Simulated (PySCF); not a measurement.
# NMR shielding calculation, with input and output: C4H14AsB

C4H14AsB, SMILES CC(C)(C)[BH2-][AsH3+], computed with GIAO PBE0/pcSseg-1 NMR shielding, non-relativistic, gas phase (PySCF 2.14.0).

The geometry comes from this level: GFN2-xTB. Figures and captions count atoms from 1; the log counts them from 0 in places.

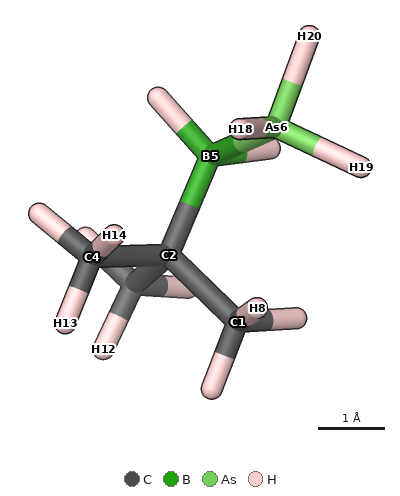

*The input geometry (stick view, seen at a tilt; atoms are numbered from 1 in the order of the input).*

Results in brief

```tsv
quantity	value
outcome	converged
total energy	−2420.773866 hartree
HOMO	−7.53 eV
LUMO	0.03 eV
dipole moment	3.37 D
isotropic shielding, C	147.5 to 166.4 ppm
isotropic shielding, B	117.2 ppm
isotropic shielding, As	1761.5 ppm
isotropic shielding, H	28.1 to 31.2 ppm
hardware	1 CPU thread, shared host
wall time	55 s
peak memory	0.94 GiB
```

Notes

Spin–orbit coupling is left out, which matters for the heavy atoms.

Input
```
{"job": {"kind": "nmr", "xc": "PBE0", "basis": "pcSseg-1"}, "charge": 0, "multiplicity": 1}
C     -0.311500     1.490600     0.224732
C     -0.575670    -0.019735     0.248557
C     -1.630292    -0.302131     1.326044
C     -1.160833    -0.418188    -1.110759
B      0.784433    -0.858477     0.574763
As     2.304391    -0.194571    -0.739069
H     -1.241874     2.051120     0.131152
H      0.330086     1.747940    -0.629513
H      0.191155     1.805948     1.138964
H     -1.834127    -1.368211     1.386039
H     -1.275231     0.028934     2.298610
H     -2.562768     0.216896     1.103905
H     -2.054595     0.162157    -1.340960
H     -0.424726    -0.244406    -1.904520
H     -1.427493    -1.472531    -1.116161
H      1.295984    -0.617920     1.626903
H      0.740232    -2.024136     0.329173
H      2.284961    -0.144299    -2.227359
H      2.985196     1.122220    -0.625797
H      3.577520    -0.950530    -0.697740
```

The first line tells a small driver script what to run in PySCF; the rest is the geometry in Å.

Launch command:
```bash
OMP_NUM_THREADS=1 python <driver script> task.json out
```

Log
```
coarse grid: 67840 points
cycle   1  E = -2420.6705454960  dE = -4.750e-01  |g| = 8.812e-01  |ddm| = 3.747e+00
cycle   2  E = -2420.6199402256  dE =  5.061e-02  |g| = 8.839e-01  |ddm| = 1.510e+00
cycle   3  E = -2420.7690357973  dE = -1.491e-01  |g| = 1.368e-01  |ddm| = 1.002e+00
cycle   4  E = -2420.7733797189  dE = -4.344e-03  |g| = 5.107e-02  |ddm| = 1.770e-01
cycle   5  E = -2420.7739116824  dE = -5.320e-04  |g| = 5.063e-03  |ddm| = 4.487e-02
cycle   6  E = -2420.7739172200  dE = -5.538e-06  |g| = 1.353e-03  |ddm| = 6.710e-03
final grid: 144328 points
cycle   7  E = -2420.7738652359  dE =  1.717e-08  |g| = 1.601e-03  |ddm| = 4.512e-03
cycle   8  E = -2420.7738649816  dE =  2.543e-07  |g| = 1.992e-03  |ddm| = 3.860e-03
cycle   9  E = -2420.7738658967  dE = -9.151e-07  |g| = 9.106e-05  |ddm| = 1.980e-03
cycle  10  E = -2420.7738658985  dE = -1.779e-09  |g| = 1.201e-05  |ddm| = 1.098e-04
cycle  11  E = -2420.7738658985  dE = -2.865e-11  |g| = 4.219e-06  |ddm| = 1.398e-05
```

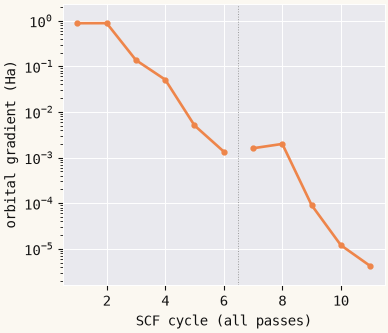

*Convergence of the self-consistent field: orbital gradient against the SCF cycle. The dotted line marks the change from a coarse to the final integration grid.*

The first 6 cycles use a coarse grid, the final grid takes over at cycle 7, and the field converges after 11 cycles in all.

```
converged SCF energy = -2420.7738658985

GIAO shielding tensors (ppm)
atom      isotropic    diamagn.    paramagn.     s11        s22        s33       span
  0 C      147.469     249.900    -102.431    126.964    136.801    178.642     51.678
  1 C      166.442     243.805     -77.364    160.423    166.545    172.357     11.933
  2 C      156.122     245.685     -89.562    138.298    143.601    186.468     48.170
  3 C      150.892     248.543     -97.650    133.843    136.176    182.658     48.815
  4 B      117.248     187.035     -69.787     90.712    122.791    138.241     47.529
  5 As    1761.504    2877.439   -1115.935   1704.253   1740.786   1839.472    135.219
  6 H       30.685      32.082      -1.397     26.939     28.261     36.855      9.916
  7 H       31.161      33.265      -2.104     26.128     32.421     34.935      8.808
  8 H       30.290      32.133      -1.843     26.683     28.360     35.826      9.143
  9 H       30.570      30.121       0.449     26.328     28.169     37.213     10.885
 10 H       30.646      30.324       0.322     26.344     28.341     37.253     10.909
 11 H       30.931      30.619       0.312     27.269     28.275     37.248      9.979
 12 H       30.865      31.766      -0.901     27.383     28.158     37.054      9.671
 13 H       30.824      32.607      -1.783     25.477     31.768     35.226      9.749
 14 H       30.447      31.456      -1.009     27.204     27.541     36.597      9.394
 15 H       29.200      29.965      -0.765     24.225     30.262     33.115      8.890
 16 H       29.284      29.989      -0.706     24.409     30.324     33.118      8.710
 17 H       28.074      29.436      -1.361     20.964     22.537     40.722     19.758
 18 H       28.148      29.447      -1.299     20.973     22.522     40.949     19.976
 19 H       28.448      28.389       0.059     21.434     21.577     42.333     20.899
```

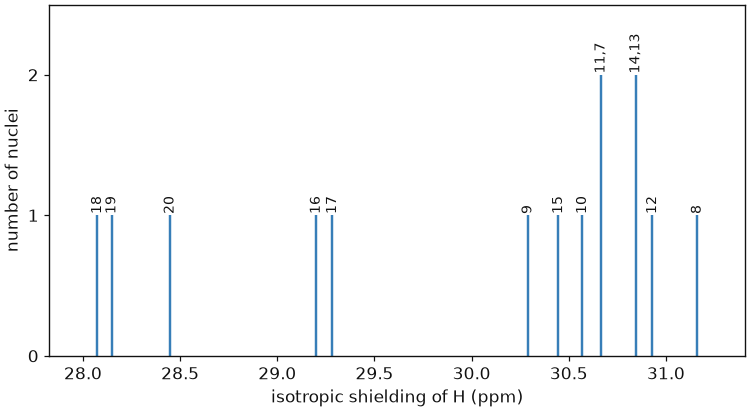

*Isotropic shieldings of the hydrogen nuclei in this fixed geometry, labelled by atom number; shielding grows to the right, so chemical shift grows to the left.*

The least shielded is H18 (28.1 ppm), the most shielded H8 (31.2 ppm).

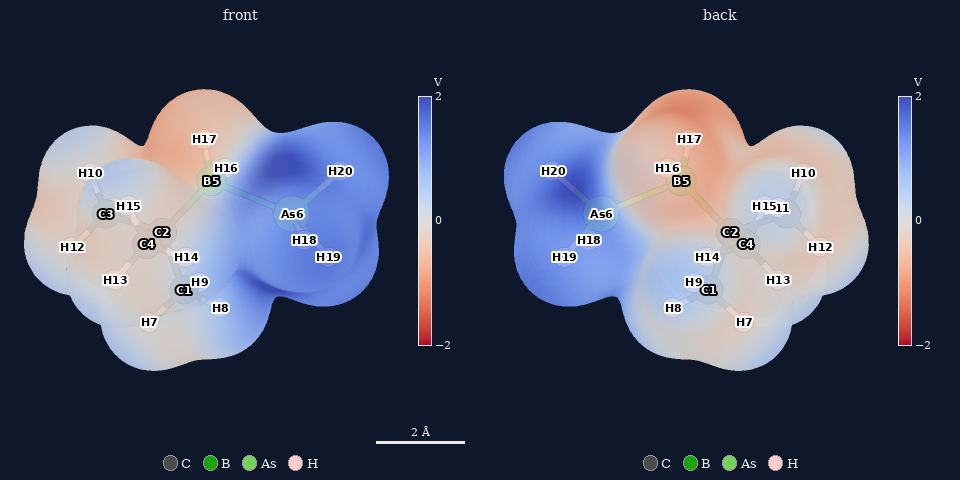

*The electrostatic potential painted on the density surface at 0.004 e/bohr³, seen at a tilt and from behind; the colour scale runs from red (negative) to blue (positive).*

A positive charge is drawn to the negative regions and a negative charge to the positive ones. Its dipole moment is 3.37 D.

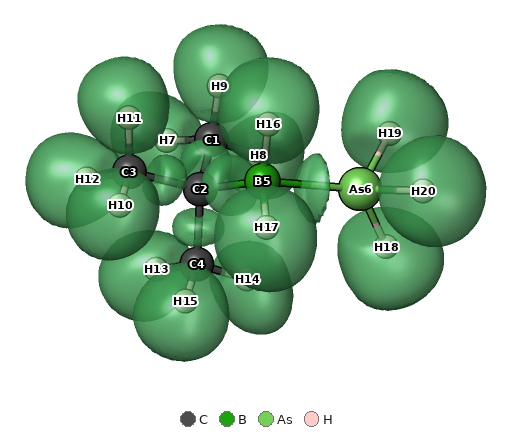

*Isosurface of the ELF at 0.75 (green), seen from the side. Core shells and regions of very low density are left out.*

The ELF exceeds this value in one region between bonded As–B atoms (shared pairs), one region between bonded B–C atoms (shared pairs), three regions between bonded C–C atoms (shared pairs) and 14 regions around hydrogen nuclei.

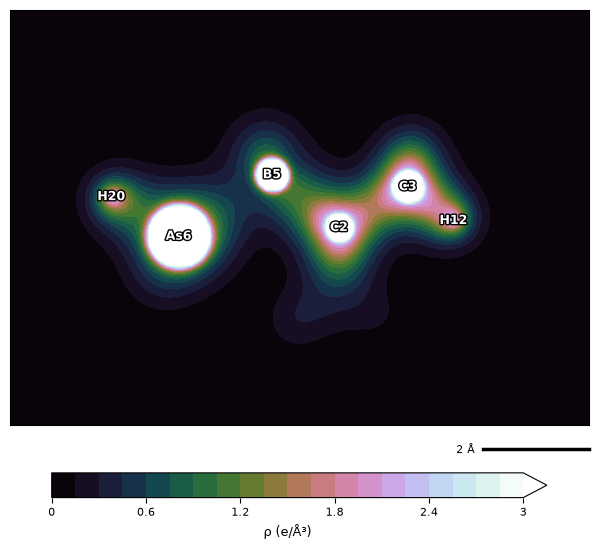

*Total electron density on the plane of atoms B5, As6 and H20.*

The section cuts through C, B, As and H sites. C–C (1.53 Å): ρ is about 1.6 e/Å³ halfway. C–B (1.63 Å): ρ at the midpoint is about 1.3 e/Å³. C–H (1.09 Å): ρ is about 2 e/Å³ halfway. As–H (1.48 Å): ρ is about 1.3 e/Å³ halfway, with its minimum of 1.1 e/Å³ about 0.9 Å from As.

Hardware: one thread of Intel Xeon Platinum 8488C. The machine was shared with other jobs.
